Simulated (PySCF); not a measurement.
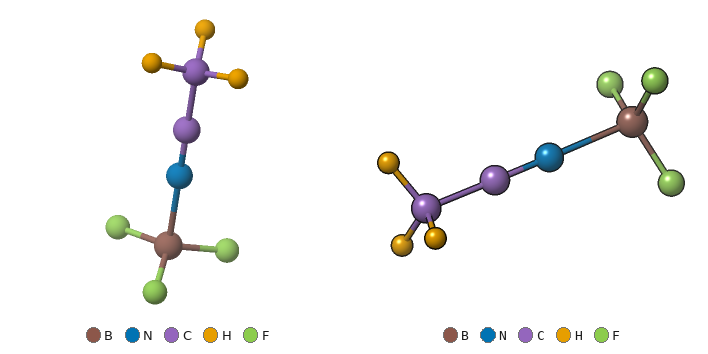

Both panels show the same species.

The computed structure is the end point of a PBE0-D3(BJ)/def2-SVP optimisation. No frequency run is at hand to confirm it as a minimum.

Question: Which formula does it have?

Answer: C₂H₃BF₃N, 10 atoms: 2 carbon, 3 hydrogen, 1 boron, 3 fluorine and 1 nitrogen.

Question: Count the bonded pairs by element.

Answer: 3 B–F, 3 C–H, 1 B–N, 1 C–N, 1 C–C. Sticks follow a distance rule.

The parts below concern this one geometry. Atoms keep their numbers from picture to picture.

Geometry

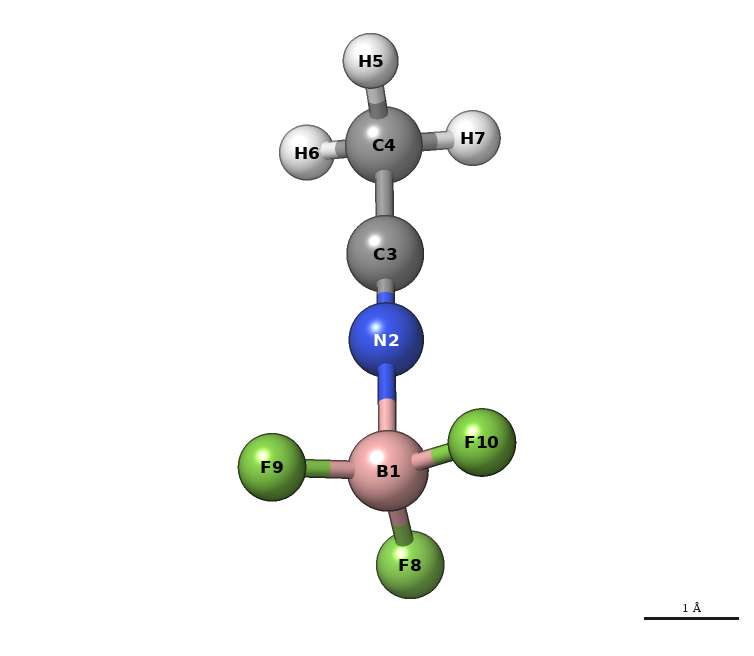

No frequency run is at hand to confirm it as a minimum.

Give these bond angles: N2–B1–F8, N2–B1–F9, F8–B1–F9, F9–B1–F10, B1–N2–C3, N2–C3–C4, C3–C4–H5, C3–C4–H6, C3–C4–H7.

| angle | degrees |
| --- | --- |
| N2–B1–F8 | 102.1 |
| N2–B1–F9 | 101.8 |
| F8–B1–F9 | 115.9 |
| F9–B1–F10 | 115.7 |
| B1–N2–C3 | 179.5 |
| N2–C3–C4 | 179.7 |
| C3–C4–H5 | 109.6 |
| C3–C4–H6 | 109.7 |
| C3–C4–H7 | 109.7 |

Electronic properties

No frequency run is at hand to confirm it as a minimum. Method: PBE0/pcSseg-1, gas phase (PySCF 2.14.0).

Question: Give the LUMO energy (Kohn–Sham orbital) at this level.

Answer: −0.82 eV.

Question: Estimate the dipole moment.

Answer: 8.74 D.

Question: Estimate the HOMO energy (Kohn–Sham orbital).

Answer: −10.08 eV.

Core levels

No frequency run is at hand to confirm it as a minimum. Method: delta-SCF UKS SCAN, pcX-2 on the ionised atom (unc-x2c-TZVPall on a metal), pcseg-1 elsewhere, spin-free X2C (PySCF 2.14.0).

Give the core-electron binding energies (to vacuum) of B1 1s, N2 1s, C3 1s, C4 1s, F8 1s.

| atom | level | binding energy (eV) |
| --- | --- | --- |
| B1 | 1s | 199.9 |
| N2 | 1s | 407.2 |
| C3 | 1s | 294.4 |
| C4 | 1s | 293.9 |
| F8 | 1s | 692.0 |

Spin–spin coupling

No frequency run is at hand to confirm it as a minimum. Level of theory: B3LYP/pcJ-1 indirect spin-spin coupling, non-relativistic, gas phase (PySCF 2.14.0). Isotopes: 11B, 13C, 19F, 1H, 15N.

Give the spin–spin coupling constants of these pairs, with the number of bonds between them: B1/F10, N2/C3, B1/C3, N2/H7, C3/F9, C3/F10.

| pair | bonds apart | J (Hz) |
| --- | --- | --- |
| B1, F10 | 1 | −51.1 |
| N2, C3 | 1 | −41.1 |
| B1, C3 | 2 | 3.3 |
| N2, H7 | 3 | −2.4 |
| C3, F9 | 3 | 8.4 |
| C3, F10 | 3 | 8.4 |

Density functionals are unreliable for couplings to fluorine, so those rows may be far off.

Timing: 4 timed runs behind this (inputs of 10 atoms) needed 15 to 37 s of wall time each, on one thread of Arm Neoverse V1. For example: PBE0/pcSseg-1 NMR shielding, 15 s; PBE0-D3(BJ)/def2-SVP geometry optimisation, 35 s; B3LYP/pcJ-1 indirect spin-spin coupling, 37 s. This isn't a like-for-like benchmark. The hosts were shared with other jobs.
